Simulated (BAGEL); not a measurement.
# HF/6-31G(d) (density fitting with cc-pvqz-jkfit, spherical functions) run of B2O2 (diboron dioxide)

What is the vertical electron affinity of B2O2 (diboron dioxide) at HF/6-31G* (density fitting with cc-pvqz-jkfit, spherical functions)? 

The results are computed with BAGEL 1.2.2.

10 further runs of the same task are left out: 5 that didn't finish, 5 set aside as unsound or not needed.

## 1. The molecule

B2O2 has 4 atoms, charge 0, and is taken as a singlet. As SMILES, `O=BB=O`. Geometry: relaxed at PBE0-D4/def2-TZVP.

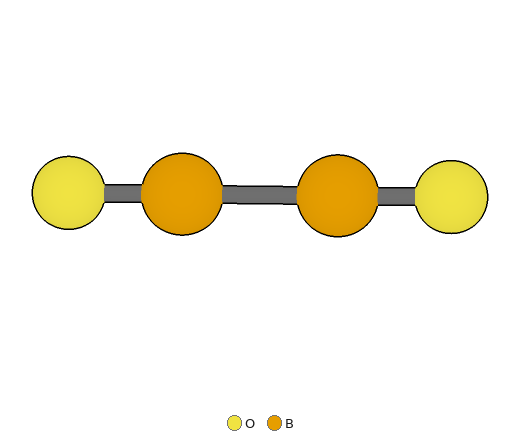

The structure, seen from a chosen angle (oxygen yellow, boron amber).

## 2. A single-point energy at HF/6-31G(d) (density fitting with cc-pvqz-jkfit, spherical functions)

input.json

```json
{ "bagel" : [

{
  "title" : "molecule",
  "basis" : "6-31gs.json",
  "df_basis" : "cc-pvqz-jkfit",
  "angstrom" : true,
  "geometry" : [
    { "atom" : "O", "xyz" : [      -0.743090,       0.459760,       1.817650 ] },
    { "atom" : "B", "xyz" : [      -0.302300,       0.187070,       0.739120 ] },
    { "atom" : "B", "xyz" : [       0.302150,      -0.186920,      -0.739220 ] },
    { "atom" : "O", "xyz" : [       0.743230,      -0.459920,      -1.817550 ] }
  ]
},

{ "title" : "hf" },

{ "title" : "print", "file" : "orbitals.molden", "orbitals" : true }

]}
```

The basis set 6-31G* is read from a file made from the Basis Set Exchange's data (not shown).

The run is started by

```console
$ BAGEL_NUM_THREADS=1 BAGEL input.json > input.out
```

Output:

```text
* using 1 threads per process

  ===============================================================
  ===============================================================

  *** Geometry ***

  { "atom" : "O", "xyz" : [     -1.404237,      0.868820,      3.434861 ] },
  { "atom" : "B", "xyz" : [     -0.571264,      0.353511,      1.396734 ] },
  { "atom" : "B", "xyz" : [      0.570981,     -0.353228,     -1.396923 ] },
  { "atom" : "O", "xyz" : [      1.404501,     -0.869123,     -3.434672 ] },

  Number of auxiliary basis functions:      424

  Since a DF basis is specified, we compute 2- and 3-index integrals:
    o Being stored without compression. Storage requirement is 0.011 GB

  Number of basis functions:       56
  Number of electrons      :       26

    * METHOD: MOLECULE                             0.11

  *** RHF ***

  === Nuclear Repulsion ===
    66.7622229310

      * DIIS with orbital gradients will be used.

  === RHF iteration (6-31gs.json) ===
      0       -198.74997433          0.04563975           0.02
      1       -198.75198798          0.05169133           0.02
      2       -199.18004634          0.00270064           0.02
      3       -199.18226792          0.00058989           0.02
      4       -199.18242229          0.00018692           0.02
      5       -199.18243880          0.00004431           0.02
      6       -199.18243940          0.00000523           0.02
      7       -199.18243941          0.00000143           0.02
      8       -199.18243941          0.00000024           0.02
      9       -199.18243941          0.00000006           0.02
     10       -199.18243941          0.00000003           0.02
     11       -199.18243941          0.00000000           0.02
    * SCF iteration converged.

    * Permanent dipole moment:
           (    0.000293,    -0.000314,     0.000205) a.u.

    * METHOD: HF                                   0.23

    * METHOD: PRINT                                0.01

  ===============================================================
```

Run time: 0.5 s. Hardware: 1 thread of Arm Neoverse V2, shared host.

## 3. The doublet anion, same level

input.json

```json
{ "bagel" : [

{
  "title" : "molecule",
  "basis" : "6-31gs.json",
  "df_basis" : "cc-pvqz-jkfit",
  "angstrom" : "true",
  "geometry" : [
    { "atom" : "O", "xyz" : [   -0.743090,    0.459760,    1.817650 ] },
    { "atom" : "B", "xyz" : [   -0.302300,    0.187070,    0.739120 ] },
    { "atom" : "B", "xyz" : [    0.302150,   -0.186920,   -0.739220 ] },
    { "atom" : "O", "xyz" : [    0.743230,   -0.459920,   -1.817550 ] }
  ]
},
{
  "title" : "uhf",
  "charge" : -1,
  "nopen" : 1
},
{
  "title" : "print",
  "file" : "orbitals.molden",
  "orbitals" : "true"
}

]}
```

The basis set 6-31G* is read from a file made from the Basis Set Exchange's data (not shown).

The run is started by

```console
$ BAGEL_NUM_THREADS=1 BAGEL input.json > input.out
```

Output:

```text
* using 1 threads per process

  ===============================================================
  ===============================================================

  *** Geometry ***

  { "atom" : "O", "xyz" : [     -1.404237,      0.868820,      3.434861 ] },
  { "atom" : "B", "xyz" : [     -0.571264,      0.353511,      1.396734 ] },
  { "atom" : "B", "xyz" : [      0.570981,     -0.353228,     -1.396923 ] },
  { "atom" : "O", "xyz" : [      1.404501,     -0.869123,     -3.434672 ] },

  Number of auxiliary basis functions:      424

  Since a DF basis is specified, we compute 2- and 3-index integrals:
    o Being stored without compression. Storage requirement is 0.011 GB

  Number of basis functions:       56
  Number of electrons      :       26

    * METHOD: MOLECULE                             0.10

  *** Open-shell HF ***

  === Nuclear Repulsion ===
    66.7622229310

      * DIIS with orbital gradients will be used.

  === UHF iteration (6-31gs.json) ===
      0       -198.75912409          0.08102934           0.03
      1       -198.88504671          0.07562787           0.03
      2       -198.98725080          0.05647615           0.03
      3       -199.14712915          0.00200337           0.03
      4       -199.14764046          0.00046288           0.03
      5       -199.14771765          0.00017247           0.03
      6       -199.14774016          0.00006807           0.03
      7       -199.14774637          0.00003887           0.03
      8       -199.14774912          0.00002460           0.03
      9       -199.14775089          0.00000974           0.03
     10       -199.14775104          0.00000316           0.03
     11       -199.14775115          0.00000062           0.03
     12       -199.14775120          0.00000027           0.03
     13       -199.14775123          0.00000022           0.03
     14       -199.14775124          0.00000026           0.03
     15       -199.14775122          0.00000028           0.03
     16       -199.14775123          0.00000023           0.03
     17       -199.14775124          0.00000020           0.03
     18       -199.14775126          0.00000008           0.03
     19       -199.14775126          0.00000001           0.03
     20       -199.14775126          0.00000000           0.03
    * SCF iteration converged.

    * S^2 (UHF) is 0.7585

    * Permanent dipole moment:
           (    0.000182,    -0.000189,     0.000133) a.u.

    * METHOD: UHF                                  0.75

    * METHOD: PRINT                                0.01

  ===============================================================
```

It took 1 s on 1 thread of Arm Neoverse V2, shared host.

## 4. Results

Level: HF/6-31G* (density fitting with cc-pvqz-jkfit, spherical functions).

| quantity | value |
| --- | --- |
| singlet B2O2: total energy | -199.18244 Eh |
| singlet B2O2: dipole moment | 0.00 D |
| singlet B2O2: HOMO energy | -14.52 eV |
| singlet B2O2: LUMO energy | 1.52 eV |
| singlet B2O2: HOMO–LUMO gap | 16.04 eV |
| doublet anion: total energy | -199.14775 Eh |
| doublet anion: ⟨S²⟩ | 0.758 |
| vertical electron affinity (to the doublet anion) | -0.944 eV |

**Reading.** The anion lies 0.94 eV (91.1 kJ/mol) above the neutral: the electron isn't bound at this level, and such a value depends on the basis. Without diffuse functions anions come out too high. Hartree–Fock misses the correlation that binds many anions.
